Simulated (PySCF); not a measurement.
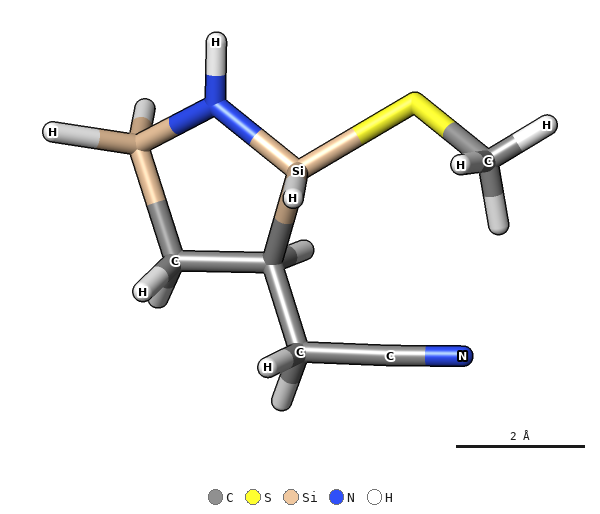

*The structure (stick view, seen at a tilt).*

**Run report: C₅H₁₂N₂SSi₂, NMR shielding calculation**

- system: C₅H₁₂N₂SSi₂
- method: GIAO PBE0/6-31G* NMR shielding, non-relativistic, gas phase (PySCF 2.14.0)

The geometry comes from this level: GFN2-xTB. Figures and captions count atoms from 1; the log counts them from 0 in places.

### Log
```
coarse grid: 19872 points
cycle   1  E = -1283.7055386189  dE =  1.221e+00  |g| = 6.458e-01  |ddm| = 4.518e+00
cycle   2  E = -1283.5456585638  dE =  1.599e-01  |g| = 1.067e+00  |ddm| = 1.621e+00
cycle   3  E = -1283.7986171984  dE = -2.530e-01  |g| = 2.181e-01  |ddm| = 1.042e+00
cycle   4  E = -1283.8087667505  dE = -1.015e-02  |g| = 6.547e-02  |ddm| = 2.202e-01
cycle   5  E = -1283.8096639050  dE = -8.972e-04  |g| = 1.973e-02  |ddm| = 7.811e-02
cycle   6  E = -1283.8097638819  dE = -9.998e-05  |g| = 4.298e-03  |ddm| = 2.599e-02
cycle   7  E = -1283.8097685336  dE = -4.652e-06  |g| = 1.144e-03  |ddm| = 5.793e-03
final grid: 178088 points
cycle   8  E = -1283.6972751078  dE = -3.130e-05  |g| = 1.098e-02  |ddm| = 3.367e-02
cycle   9  E = -1283.6972520627  dE =  2.305e-05  |g| = 1.450e-02  |ddm| = 2.609e-02
cycle  10  E = -1283.6973071464  dE = -5.508e-05  |g| = 1.416e-03  |ddm| = 1.551e-02
cycle  11  E = -1283.6973075442  dE = -3.977e-07  |g| = 5.935e-04  |ddm| = 1.682e-03
cycle  12  E = -1283.6973076188  dE = -7.459e-08  |g| = 1.403e-04  |ddm| = 5.323e-04
cycle  13  E = -1283.6973076226  dE = -3.873e-09  |g| = 5.561e-05  |ddm| = 1.632e-04
cycle  14  E = -1283.6973076234  dE = -7.853e-10  |g| = 1.244e-05  |ddm| = 7.323e-05
```

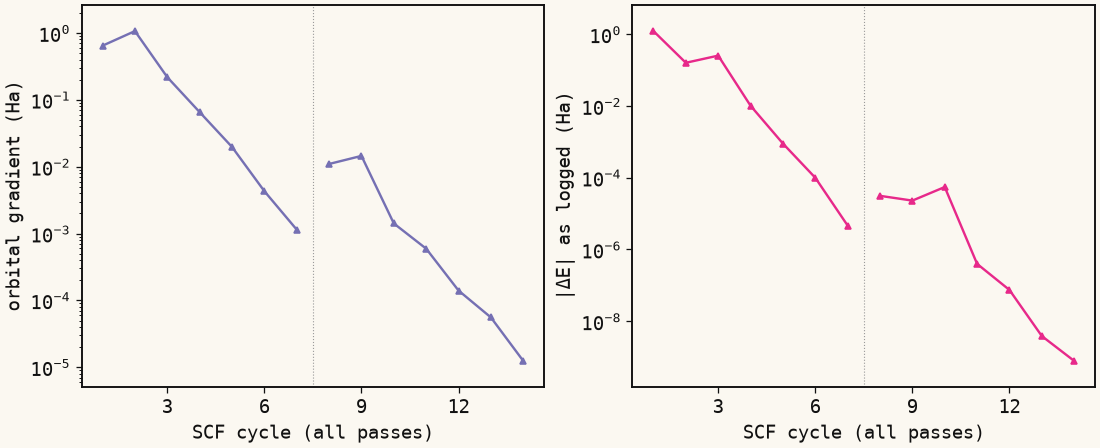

*Convergence of the self-consistent field: orbital gradient and size of the energy change against the SCF cycle. The dotted line marks the change from a coarse to the final integration grid.*

The first 7 cycles use a coarse grid, the final grid takes over at cycle 8, and the field converges after 14 cycles in all.

```
converged SCF energy = -1283.6973076234

GIAO shielding tensors (ppm)
atom      isotropic    diamagn.    paramagn.     s11        s22        s33       span
  0 C      184.821     255.360     -70.539    177.389    177.913    199.161     21.773
  1 S      713.711    1059.402    -345.691    628.730    694.975    817.429    188.699
  2 Si     380.043     882.993    -502.950    328.394    397.052    414.684     86.289
  3 N      249.631     321.768     -72.137    226.266    235.772    286.855     60.590
  4 Si     422.723     883.130    -460.407    390.914    412.626    464.628     73.715
  5 C      178.902     247.653     -68.751    160.524    178.098    198.083     37.559
  6 C      165.610     248.859     -83.249    151.988    170.574    174.269     22.280
  7 C      175.638     249.418     -73.780    159.253    175.107    192.554     33.302
  8 C       84.589     257.998    -173.409    -21.966    -12.240    287.974    309.941
  9 N       11.175     344.526    -333.351   -136.897   -125.883    296.304    433.201
 10 H       29.285      33.672      -4.387     21.892     28.985     36.979     15.086
 11 H       30.621      32.087      -1.466     25.460     28.643     37.759     12.299
 12 H       30.659      30.781      -0.121     24.910     27.667     39.402     14.493
 13 H       26.718      33.095      -6.377     23.975     25.213     30.965      6.990
 14 H       32.813      29.739       3.074     23.371     29.943     45.125     21.755
 15 H       27.179      29.910      -2.732     23.476     24.468     33.592     10.116
 16 H       27.250      29.131      -1.881     23.618     24.465     33.667     10.049
 17 H       31.171      29.798       1.372     26.131     28.841     38.541     12.411
 18 H       31.542      31.129       0.413     26.999     30.153     37.475     10.477
 19 H       30.516      33.242      -2.727     27.624     29.555     34.367      6.743
 20 H       30.335      30.222       0.113     26.523     29.611     34.871      8.348
 21 H       29.958      28.076       1.882     24.674     29.471     35.730     11.055
```

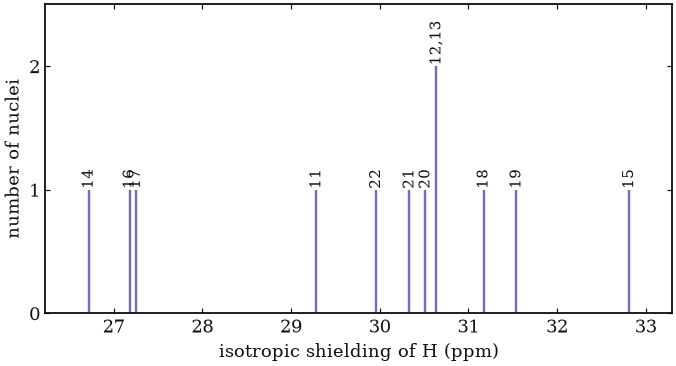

*Isotropic shieldings of the hydrogen nuclei in this fixed geometry, labelled by atom number; shielding grows to the right, so chemical shift grows to the left.*

The least shielded is H14 (26.7 ppm), the most shielded H15 (32.8 ppm).

This output came from the following input.

### The input
```
{"job": {"xc": "PBE0", "basis": "6-31G*", "kind": "nmr", "pop": false}, "charge": 0, "multiplicity": 1}
C      3.330020    -0.304413     0.572277
S      2.445478     0.920151    -0.440453
Si     0.450656     0.742547     0.312274
N     -0.386739     2.193017    -0.092176
Si    -1.949251     2.050262    -0.828638
C     -2.135227     0.180441    -0.538876
C     -0.748680    -0.468669    -0.554192
C     -0.810759    -1.872796     0.066921
C      0.474923    -2.508921     0.039136
N      1.515956    -2.983698     0.012439
H      2.998114    -1.305469     0.314679
H      3.153841    -0.100269     1.623488
H      4.383684    -0.189901     0.342289
H      0.522138     0.503433     1.758667
H      0.070664     3.083829    -0.017578
H     -1.922546     2.405166    -2.249121
H     -2.925304     2.842046    -0.080228
H     -2.793795    -0.301796    -1.262632
H     -2.586216     0.023243     0.443577
H     -0.434474    -0.578595    -1.598454
H     -1.140203    -1.808817     1.108895
H     -1.522691    -2.501404    -0.479197
```

The first line tells a small driver script what to run in PySCF; the rest is the geometry in Å.

Launched with:
```bash
OMP_NUM_THREADS=1 python <driver script> task.json out
```

### Key numbers

- outcome: converged
- total energy: −1283.697308 hartree
- HOMO: −6.59 eV
- LUMO: 0.34 eV
- dipole moment: 3.72 D
- isotropic shielding, C: 84.6 to 184.8 ppm
- isotropic shielding, S: 713.7 ppm
- isotropic shielding, Si: 380.0 to 422.7 ppm
- isotropic shielding, N: 11.2 to 249.6 ppm
- isotropic shielding, H: 26.7 to 32.8 ppm
- hardware: 1 CPU thread, shared host
- wall time: 34 s
- peak memory: 0.93 GiB

Hardware: one thread of Arm Neoverse V1. The machine was shared with other jobs.
